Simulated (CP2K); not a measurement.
# The O K edge of hydroxyethylene in the gas phase

The O K edge of one free molecule of hydroxyethylene (C₂H₄O), computed by linear-response time-dependent DFT in CP2K (PBE with 45 % exact exchange, aug-cc-pVTZ basis) at a relaxed geometry; the core level is corrected by the GW2X method. Each line is drawn as a Gaussian of 0.6 eV full width. The dashed line marks the ionisation threshold.

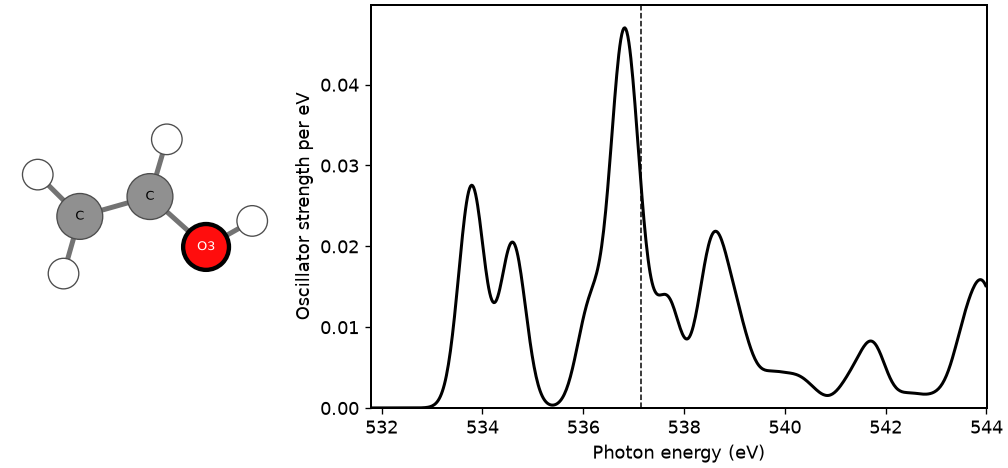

The first maximum lies at 533.8 eV, 3.4 eV below the threshold at 537.1 eV. Vibrations and relativity are left out; lines and thresholds can be off by up to about 3 eV. Above the threshold the continuum is cut into single lines by the finite basis, so their positions mean little.

Run time: 32 s on 2 threads of Arm Neoverse V1, shared host (CP2K, core-level spectrum, PBEh(45%), all-electron, C2H4O, 7 atoms, basis aug-cc-pVTZ).
